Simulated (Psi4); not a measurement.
# Single-point calculation of AlH₂F

System: AlH₂F, SMILES [H][Al]([H])[F].
Method: LCCD/cc-pVTZ, RHF (Psi4 1.11).

The geometry comes from this level: GFN2-xTB.

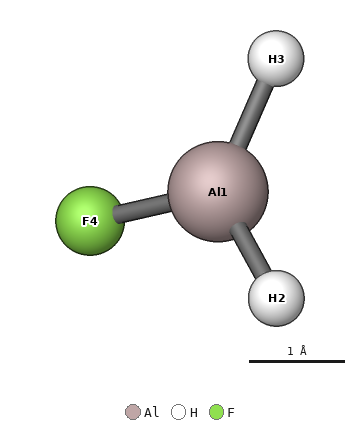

*The structure as given in the input (ball-and-stick view, seen at a tilt; atoms are numbered from 1 in the order of the input). Sticks mark near contacts.*

**Input (calc.py)**
```python
import psi4

psi4.set_memory(1600000000)
psi4.set_num_threads(1)
psi4.set_output_file('output.dat', False)

with open('alfh2.xyz') as f:
    atoms = ''.join(f.readlines()[2:])
m = psi4.geometry('0 1\n' + atoms + '')

psi4.set_options(dict(basis='cc-pVTZ', reference='rhf', scf_type='pk', freeze_core=True, cc_type='df', soscf=True))

E = psi4.energy('lccd')
print(f'total energy {E:.8f} hartree = {E * 27.211386:.5f} eV')
```

**File alfh2.xyz**
```
4
AlFH2
Al     0.019600     0.032680     0.000940
H      1.546910    -0.017870     0.014080
H     -0.738990     1.358820    -0.019420
F     -0.827520    -1.373630     0.004400
```

Hardware: 1 thread of Intel Xeon (Sapphire Rapids), 64 GiB of memory available, shared host.

Launch command:
```bash
python calc.py
```

**Output**
```
Psi4 1.11 release

   => Loading Basis Set <=

    Name: CC-PVTZ
    Role: ORBITAL
    Keyword: BASIS

         ---------------------------------------------------------
                                   SCF
                              RHF Reference
                        1 Threads,   1525 MiB Core
         ---------------------------------------------------------

  ==> Geometry <==

    Molecular point group: c1
    Full point group: C1

    Geometry (in Angstrom), charge = 0, multiplicity = 1:

       Center              X                  Y                   Z               Mass
    ------------   -----------------  -----------------  -----------------  -----------------
         AL           0.319179146825     0.529883514044    -0.001217986404    26.981538530000
         H            1.846489146825     0.479333514044     0.011922013596     1.007825032230
         H           -0.439410853175     1.856023514044    -0.021577986404     1.007825032230
         F           -0.527940853175    -0.876426485956     0.002242013596    18.998403162730

  Running in c1 symmetry.

  Rotational constants: A =      4.69737  B =      0.49641  C =      0.44896 [cm^-1]
  Rotational constants: A = 140823.55218  B =  14882.00547  C =  13459.62020 [MHz]
  Nuclear repulsion =   50.398213572615205

  Charge       = 0
  Multiplicity = 1
  Electrons    = 24
  Nalpha       = 12
  Nbeta        = 12

  ==> Algorithm <==

  SCF Algorithm Type is PK.
  DIIS enabled.
  MOM disabled.
  Fractional occupation disabled.
  Guess Type is SAD.
  Energy threshold   = 1.00e-08
  Density threshold  = 1.00e-08
  Integral threshold = 1.00e-12

  ==> Primary Basis <==

  Basis Set: CC-PVTZ
    Blend: CC-PVTZ
    Number of shells: 34
    Number of basis functions: 92
    Number of Cartesian functions: 104
    Spherical Harmonics?: true
    Max angular momentum: 3

  ==> Integral Setup <==

  Using in-core PK algorithm.
   Calculation information:
      Number of atoms:                   4
      Number of AO shells:              34
      Number of primitives:            102
      Number of atomic orbitals:       104
      Number of basis functions:        92

      Integral cutoff                 1.00e-12
      Number of threads:                 1

  Performing in-core PK
  Using 18305562 doubles for integral storage.
  We computed 175440 shell quartets total.
  Whereas there are 177310 unique shell quartets.

  ==> DiskJK: Disk-Based J/K Matrices <==

    J tasked:                  Yes
    K tasked:                  Yes
    wK tasked:                  No
    Memory [MiB]:             1144
    Schwarz Cutoff:          1E-12

  Minimum eigenvalue in the overlap matrix is 2.9622747201E-03.
  Reciprocal condition number of the overlap matrix is 6.5584588788E-04.
    Using symmetric orthogonalization.

  ==> Pre-Iterations <==

  SCF Guess: Superposition of Atomic Densities via on-the-fly atomic UHF (no occupation information).

   -------------------------
    Irrep   Nso     Nmo
   -------------------------
     A         92      92
   -------------------------
    Total      92      92
   -------------------------

  ==> Iterations <==

                        Total Energy        Delta E     RMS |[F,P]|

   @RHF iter SAD:  -341.73188321992797   -3.41732e+02   0.00000e+00
   @RHF iter   1:  -342.58156853700962   -8.49685e-01   4.12747e-03 ADIIS/DIIS
   @RHF iter   2:  -342.60981302442366   -2.82445e-02   3.04729e-03 ADIIS/DIIS
   @RHF iter   3:  -342.62925979246995   -1.94468e-02   1.26978e-04 SOSCF, nmicro=5
   @RHF iter   4:  -342.62938118689141   -1.21394e-04   6.04299e-07 SOSCF, nmicro=5
   @RHF iter   5:  -342.62938118920800   -2.31660e-09   6.47174e-09 SOSCF, nmicro=conv
  Energy and wave function converged.

  ==> Post-Iterations <==

    Orbital Energies [Eh]
    ---------------------

    Doubly Occupied:

       1A    -58.488822     2A    -26.252462     3A     -4.905822
       4A     -3.220947     5A     -3.219634     6A     -3.218474
       7A     -1.540338     8A     -0.681749     9A     -0.627089
      10A     -0.621952    11A     -0.537190    12A     -0.445452

    Virtual:

      13A      0.045790    14A      0.106056    15A      0.133511
      16A      0.152546    17A      0.220014    18A      0.252478
      19A      0.294612    20A      0.307872    21A      0.316650
      22A      0.334400    23A      0.369579    24A      0.422857
      25A      0.477007    26A      0.575695    27A      0.626520
      28A      0.811944    29A      0.820002    30A      0.846149
      31A      0.875352    32A      0.878833    33A      0.880404
      34A      0.925600    35A      0.962410    36A      1.028278
      37A      1.045856    38A      1.084833    39A      1.121764
      40A      1.165350    41A      1.189582    42A      1.203769
      43A      1.278355    44A      1.312160    45A      1.388142
      46A      1.581413    47A      1.639154    48A      1.770616
      49A      1.882122    50A      2.234795    51A      2.320728
      52A      2.336606    53A      2.384495    54A      2.515380
      55A      2.663592    56A      2.698322    57A      2.824331
      58A      3.102167    59A      3.104120    60A      3.250363
      61A      3.532693    62A      3.610234    63A      3.627474
      64A      3.722781    65A      3.732264    66A      3.778228
      67A      3.786328    68A      3.906583    69A      4.095778
      70A      4.104033    71A      4.252218    72A      4.284256
      73A      4.307276    74A      4.484376    75A      4.795887
      76A      4.886533    77A      5.236532    78A      5.316331
      79A      5.552473    80A      7.415897    81A      7.420820
      82A      7.421103    83A      7.422172    84A      7.427775
      85A      7.445736    86A      7.454453    87A      8.953020
      88A      8.982980    89A      9.159718    90A      9.218641
      91A      9.281325    92A     11.852981

    Final Occupation by Irrep:
              A
    DOCC [    12 ]
    NA   [    12 ]
    NB   [    12 ]

  @RHF Final Energy:  -342.62938118920800

   => Energetics <=

    Nuclear Repulsion Energy =             50.3982135726152052
    One-Electron Energy =                -578.5353272027754201
    Two-Electron Energy =                 185.5077324409522248
    Total Energy =                       -342.6293811892080043

Computation Completed

Properties will be evaluated at   0.000000,   0.000000,   0.000000 [a0]

Properties computed using the SCF density matrix

 Multipole Moments:

 ------------------------------------------------------------------------------------
     Multipole            Electronic (a.u.)      Nuclear  (a.u.)        Total (a.u.)
 ------------------------------------------------------------------------------------

 L = 1.  Multiply by 2.5417464519 to convert [e a0] to [Debye]
 Dipole X            :         -1.2516483            1.5211152            0.2694670
 Dipole Y            :         -2.0769176            2.5246823            0.4477647
 Dipole Z            :          0.0119765           -0.0100376            0.0019389
 Magnitude           :                                                    0.5225987

 ------------------------------------------------------------------------------------

	total time  =          4 seconds =       0.07 minutes
  Constructing Basis Sets for DFOCC...

   => Loading Basis Set <=

    Name: (CC-PVTZ AUX)
    Role: JKFIT
    Keyword: DF_BASIS_SCF

   => Loading Basis Set <=

    Name: (CC-PVTZ AUX)
    Role: RIFIT
    Keyword: DF_BASIS_CC

  Module DFOCC Options:
  ----------------------------------------------------------------------------
  ACTIVE                        => (empty)
  BASIS_RELATIVISTIC            => (empty)
  BENCH                         => (empty)
  CC_DIIS_MAX_VECS              => (empty)
  CC_DIIS_MIN_VECS              => (empty)
  CC_LAMBDA                     => (empty)
  CC_MAXITER                    => (empty)
  CC_TYPE                       => DF              !
  CHOLESKY                      => FALSE           !
  CHOLESKY_TOLERANCE            => (empty)
  CI_TYPE                       => (empty)
  COMPUT_S2                     => (empty)
  CUBEPROP_BASIS_FUNCTIONS      => (empty)
  CUBEPROP_FILEPATH             => (empty)
  CUBEPROP_ISOCONTOUR_THRESHOLD => (empty)
  CUBEPROP_ORBITALS             => (empty)
  CUBEPROP_TASKS                => (empty)
  CUBIC_BASIS_TOLERANCE         => (empty)
  CUBIC_BLOCK_MAX_POINTS        => (empty)
  CUBIC_GRID_OVERAGE            => (empty)
  CUBIC_GRID_SPACING            => (empty)
  CUTOFF                        => (empty)
  DDX                           => (empty)
  DEBUG                         => (empty)
  DERTYPE                       => (empty)
  DF_BASIS_CC                   => (empty)
  DIE_IF_NOT_CONVERGED          => (empty)
  DKH_ORDER                     => (empty)
  DOCC                          => (empty)
  DO_DIIS                       => (empty)
  DO_LEVEL_SHIFT                => (empty)
  DO_SCS                        => FALSE           !
  DO_SOS                        => FALSE           !
  E3_SCALE                      => (empty)
  EKT_IP                        => (empty)
  EXTERNAL_POTENTIAL_SYMMETRY   => (empty)
  E_CONVERGENCE                 => 1e-06           !
  FREEZE_CORE                   => 1               !
  FREEZE_CORE_POLICY            => (empty)
  FROZEN_DOCC                   => (empty)
  FROZEN_UOCC                   => (empty)
  HESS_TYPE                     => (empty)
  INTEGRAL_CUTOFF               => (empty)
  INTEGRAL_PACKAGE              => (empty)
  LEVEL_SHIFT                   => (empty)
  LINEQ_SOLVER                  => (empty)
  LITERAL_CFOUR                 => (empty)
  LS_THC_BASIS_TOLERANCE        => (empty)
  LS_THC_DF                     => (empty)
  LS_THC_PRUNING_SCHEME         => (empty)
  LS_THC_RADIAL_POINTS          => (empty)
  LS_THC_SPHERICAL_POINTS       => (empty)
  LS_THC_S_EPSILON              => (empty)
  LS_THC_WEIGHTS_TOLERANCE      => (empty)
  MAT_NUM_COLUMN_PRINT          => (empty)
  MAX_MOGRAD_CONVERGENCE        => (empty)
  MAX_RADIAL_MOMENT             => (empty)
  MBIS_D_CONVERGENCE            => (empty)
  MBIS_MAXITER                  => (empty)
  MBIS_PRUNING_SCHEME           => (empty)
  MBIS_RADIAL_POINTS            => (empty)
  MBIS_SPHERICAL_POINTS         => (empty)
  MOLDEN_WITH_VIRTUAL           => (empty)
  MOLDEN_WRITE                  => (empty)
  MO_DIIS_NUM_VECS              => (empty)
  MO_MAXITER                    => (empty)
  MO_STEP_MAX                   => (empty)
  MP2_AMP_TYPE                  => (empty)
  MP2_OS_SCALE                  => (empty)
  MP2_SOS_SCALE                 => (empty)
  MP2_SOS_SCALE2                => (empty)
  MP2_SS_SCALE                  => (empty)
  MP2_TYPE                      => (empty)
  MP_TYPE                       => (empty)
  NAT_ORBS                      => FALSE           !
  NUM_FROZEN_DOCC               => (empty)
  NUM_FROZEN_UOCC               => (empty)
  NUM_GPUS                      => (empty)
  OCC_ORBS_PRINT                => (empty)
  OEPROP                        => (empty)
  OO_SCALE                      => (empty)
  OPT_METHOD                    => (empty)
  ORBITAL_OPTIMIZER_PACKAGE     => (empty)
  ORB_OPT                       => FALSE           !
  ORB_RESP_SOLVER               => (empty)
  ORTH_TYPE                     => (empty)
  PARENT_SYMMETRY               => (empty)
  PCG_BETA_TYPE                 => (empty)
  PCG_CONVERGENCE               => (empty)
  PCG_MAXITER                   => (empty)
  PCM                           => (empty)
  PE                            => (empty)
  PPL_TYPE                      => (empty)
  PRINT                         => (empty)
  PRINT_NOONS                   => (empty)
  PROPERTIES                    => (empty)
  PROPERTIES_ORIGIN             => (empty)
  PUREAM                        => (empty)
  QCHF                          => (empty)
  QC_MODULE                     => (empty)
  RAS1                          => (empty)
  RAS2                          => (empty)
  RAS3                          => (empty)
  RAS4                          => (empty)
  READ_SCF_3INDEX               => (empty)
  REGULARIZATION                => (empty)
  REG_PARAM                     => (empty)
  RELATIVISTIC                  => (empty)
  REMP_A                        => (empty)
  RESTRICTED_DOCC               => (empty)
  RESTRICTED_UOCC               => (empty)
  RMS_MOGRAD_CONVERGENCE        => (empty)
  R_CONVERGENCE                 => (empty)
  SCF_TYPE                      => PK              !
  SCREENING                     => (empty)
  SCS_TYPE                      => (empty)
  SOCC                          => (empty)
  SOS_TYPE                      => (empty)
  TRIPLES_IABC_TYPE             => (empty)
  WFN                           => (empty)
  WFN_TYPE                      => DF-OLCCD        !
  WRITER_FILE_LABEL             => (empty)
  ZORA_BASIS_TOLERANCE          => (empty)
  ZORA_NR_DEBUG                 => (empty)
  ZORA_PRUNING_SCHEME           => (empty)
  ZORA_RADIAL_POINTS            => (empty)
  ZORA_SPHERICAL_POINTS         => (empty)

	For this residual convergence, default PCG convergence is:     1.00e-07
	For this energy convergence, default residual convergence is:     3.16e-07

 ==============================================================================
 ==============================================================================
 ==============================================================================

                       DF-LCCD

 ==============================================================================
 ==============================================================================
 ==============================================================================

	MO spaces...

	 FC   OCC   VIR   FV
	----------------------
	  6    6    80    0

	Number of basis functions in the DF-CC basis: 263

	Total memory requirement for DF+CC int:     20.91 MB

	Computing DF-MP2 energy ...
	=======================================================================
	Nuclear Repulsion Energy (a.u.)    :    50.39821357261521
	DF-HF Energy (a.u.)                :  -342.62938118920800
	REF Energy (a.u.)                  :  -342.62938118920800
	DF-MP2 Correlation Energy (a.u.)   :    -0.33947608001137
	DF-MP2 Total Energy (a.u.)         :  -342.96885726921937
	=======================================================================

 ==============================================================================
 ================ Performing DF-LCCD iterations... =============================
 ==============================================================================

  Iter       E_corr                  DE                 T2 RMS
  ----   ----------------      ----------------       ----------
   1      -0.3472143469         -0.0077382669         9.83e-05
   2      -0.3571024533         -0.0098881064         3.47e-05
   3      -0.3575612934         -0.0004588401         8.22e-06
   4      -0.3574996117          0.0000616817         2.07e-06
   5      -0.3575157798         -0.0000161681         8.14e-07
   6      -0.3575266121         -0.0000108323         2.92e-07
   7      -0.3575233713          0.0000032409         9.54e-08
   8      -0.3575250534         -0.0000016821         3.43e-08
   9      -0.3575242836          0.0000007698         1.05e-08

 ==============================================================================
 ===================== DF-LCCD ITERATIONS ARE CONVERGED =======================
 ==============================================================================

	=======================================================================
	================ LCCD FINAL RESULTS ===================================
	=======================================================================
	Nuclear Repulsion Energy (a.u.)    :    50.39821357261521
	SCF Energy (a.u.)                  :  -342.62938118920800
	REF Energy (a.u.)                  :  -342.62938118920800
	DF-LCCD Correlation Energy (a.u.)  :    -0.35752428361170
	DF-LCCD Total Energy (a.u.)        :  -342.98690547281973
	=======================================================================

	total time  =          4 seconds =       0.07 minutes
```

**Standard output**
```
total energy -342.98690547 hartree = -9333.14908 eV
```

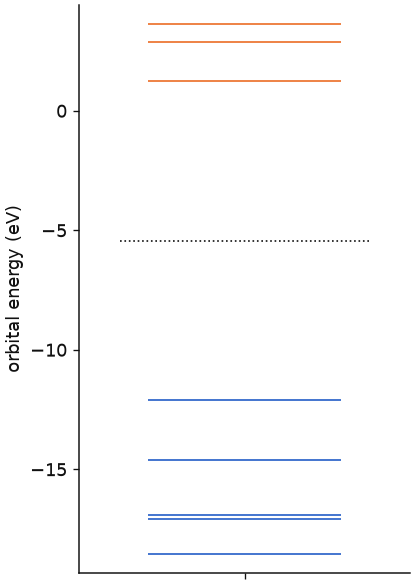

*Orbital energies near the frontier (SCF reference); the dotted line parts filled from empty levels, and levels within 0.02 eV of each other stand side by side.*

Highest filled −12.12 eV, lowest empty 1.25 eV, 13.37 eV apart.

**Key numbers**

```csv
quantity,value
outcome,converged
total energy,−342.986905 hartree
SCF energy,−342.629381 hartree
MP2 energy,−342.968857 hartree
correlation energy,−0.357524 hartree
basis functions,92
HOMO of the SCF reference,−12.12 eV
LUMO of the SCF reference,1.25 eV
wall time,9.3 s
peak memory,0.51 GiB
```

**Remarks**

Settings chosen away from the usual ones: soscf set to true.
